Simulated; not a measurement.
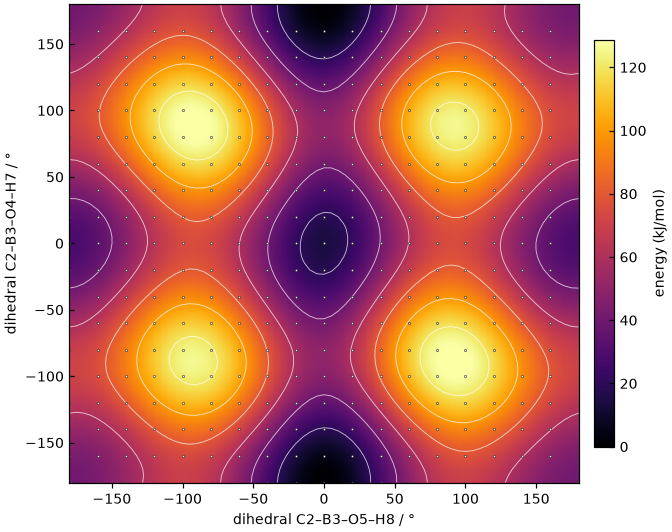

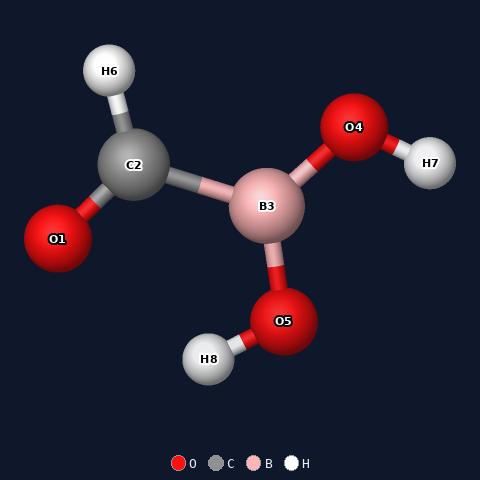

Energy landscape of CH3BO3, SMILES O=CB(O)O. Coordinates scanned: (1) dihedral C2–B3–O5–H8; (2) dihedral C2–B3–O4–H7. Nothing is relaxed (all other coordinates rigid). The grid has 18 × 18 points; 320 points were computed and 4 follow by symmetry. All energies are given in kJ/mol relative to the lowest grid point. The calculation used an electronic-structure code, RKS r2SCAN-D4/def2-SVP.

The picture shows a smooth colour map with a few white contour lines, dots at the grid points. Between grid points the surface is interpolated. The second picture is the structure at the lowest point.

Question: Summarise what can be read from the map.

Answer: The lowest grid point is at dihedral C2–B3–O5–H8 = 0°, dihedral C2–B3–O4–H7 = −180°. There are further wells near dihedral C2–B3–O5–H8 = 0°, dihedral C2–B3–O4–H7 = 0° (14 kJ/mol above the lowest at that grid point); dihedral C2–B3–O5–H8 = −180°, dihedral C2–B3–O4–H7 = 0° (28 kJ/mol above the lowest at that grid point); dihedral C2–B3–O5–H8 = −180°, dihedral C2–B3–O4–H7 = −180° (40 kJ/mol above the lowest at that grid point). The highest grid point, dihedral C2–B3–O5–H8 = −100°, dihedral C2–B3–O4–H7 = 80°, lies 129 kJ/mol above the lowest. On the interpolated surface the easiest way out of the lowest well to the well at dihedral C2–B3–O5–H8 = 0°, dihedral C2–B3–O4–H7 = 0° passes a barrier of about 50 kJ/mol. Round the minimum the two coordinates are nearly uncoupled.

Grid values (kJ/mol):

| dihedral C2–B3–O4–H7 ↓, dihedral C2–B3–O5–H8 → | −160 | −120 | −80 | −40 | 0 | 40 | 80 | 120 | 160 |
| --- | --- | --- | --- | --- | --- | --- | --- | --- | --- |
| 140 | 61 | 88 | 89 | 47 | 19 | 50 | 87 | 80 | 55 |
| 100 | 79 | 116 | 126 | 81 | 48 | 79 | 121 | 109 | 75 |
| 60 | 64 | 101 | 116 | 77 | 42 | 69 | 109 | 101 | 65 |
| 20 | 38 | 68 | 80 | 48 | 19 | 43 | 77 | 70 | 39 |
| −20 | 39 | 70 | 77 | 43 | 19 | 48 | 81 | 68 | 38 |
| −60 | 65 | 101 | 109 | 69 | 42 | 77 | 116 | 101 | 64 |
| −100 | 75 | 109 | 121 | 79 | 48 | 81 | 126 | 116 | 79 |
| −140 | 55 | 80 | 87 | 50 | 19 | 47 | 89 | 88 | 61 |
| −180 | 44 | 64 | 64 | 27 | 0 | 27 | 64 | 64 | 44 |

The table holds every second grid line.

The whole map (320 points run) took 26 min on 1 thread of Intel(R) Xeon(R) Platinum 8259CL CPU @ 2.50GHz (Skylake/Cascade Lake), with other jobs on the host.
